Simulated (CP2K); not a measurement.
Consider formic acid monohydrate at its PBE geometry (Å).

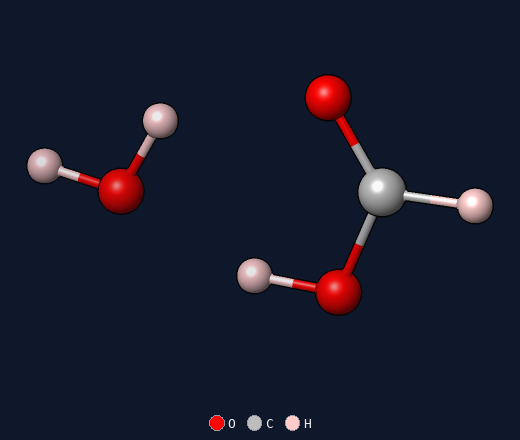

The molecule (oxygen red, carbon light grey, hydrogen pink).

```xyz
8

O     0.1360   -0.6430    1.2321
C     0.1536   -1.4064    0.1335
O     0.0463   -1.0042   -1.0167
O    -0.1288    1.6565   -0.2011
H     0.0189    0.3079    0.9458
H     0.2797   -2.4712    0.3985
H    -0.1375    1.0264   -0.9536
H    -0.3683    2.5340   -0.5385
```

Method: CP2K XAS_TDP, all-electron GAPW, PBEh(45%), aug-cc-pVDZ, TDA, no relativity.

**Question.** Predict the bright core excitations at the O K edge.

Leading lines: O1 530.20 eV, O3 527.56 eV and O4 530.18 eV. The leading line of an atom is its first one with 35 % of the strongest within 2.5 eV of its lowest line over the strength cut. 

The first six lines of each atom with a strength over 0.0015:

| atom | energy (eV) | states | strength, one atom |
| --- | --- | --- | --- |
| O1 (bonded to C and H, gives 1 H bond) | 530.20 | 1 | 0.0201 |
|  | 532.38 | 1 | 0.0074 |
|  | 533.17 | 1 | 0.0023 |
|  | 534.18 | 1 | 0.0070 |
|  | 534.79 | 1 | 0.0235 |
|  | 534.87 | 1 | 0.0061 |
| O3 (bonded to C, takes 1 H bond) | 527.56 | 1 | 0.0387 |
|  | 531.38 | 1 | 0.0020 |
|  | 532.61 | 1 | 0.0018 |
|  | 532.92 | 1 | 0.0020 |
|  | 533.50 | 1 | 0.0044 |
|  | 534.19 | 1 | 0.0031 |
| O4 (bonded to 2 H, gives 1 H bond, takes 1) | 530.18 | 1 | 0.0141 |
|  | 532.09 | 1 | 0.0258 |
|  | 532.55 | 1 | 0.0076 |
|  | 533.39 | 1 | 0.0116 |
|  | 533.95 | 1 | 0.0039 |
|  | 534.29 | 1 | 0.0061 |

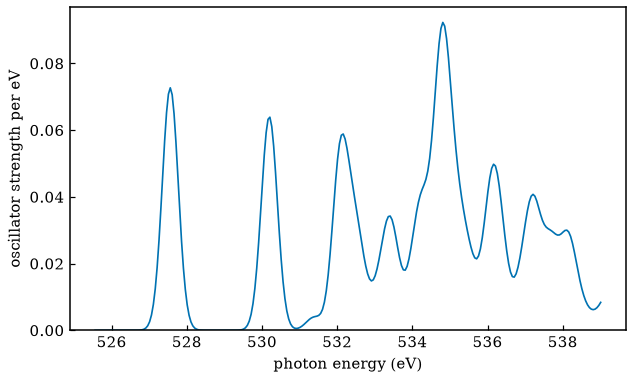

All atoms added, broadened by 0.5 eV.

Lines are vertical, at one geometry, with no vibrational structure. Without a correction of the core level, line positions, and the gaps between valence and Rydberg lines, follow the share of exact exchange. At this level such K lines come out 3 to 6 eV under measured ones. These values hold no scalar relativity, about 0.4 eV for O 1s. Rydberg lines, and the discretised continuum above threshold, depend on the basis and the box. This is one low-energy arrangement of the cluster, relaxed without a dispersion correction; others exist.

Measured cost: 71 s on 2 threads of Arm Neoverse V1, shared host (CP2K, core-level spectrum, PBEh(45%), all-electron, CH4O3, 8 atoms, basis aug-cc-pVDZ).

[Banner, clock and machine lines of the logs are left out without a mark of their own.]

[Logs are printed without paths, hosts, clocks, repeated set-up lines and the standing remarks that a program may print on its own settings, such as how far it seeks lower states.]

[Hosts, paths, dates, database ids (printed as entryN), source tags and the programs' standing remarks are cut or masked in the printed files.]
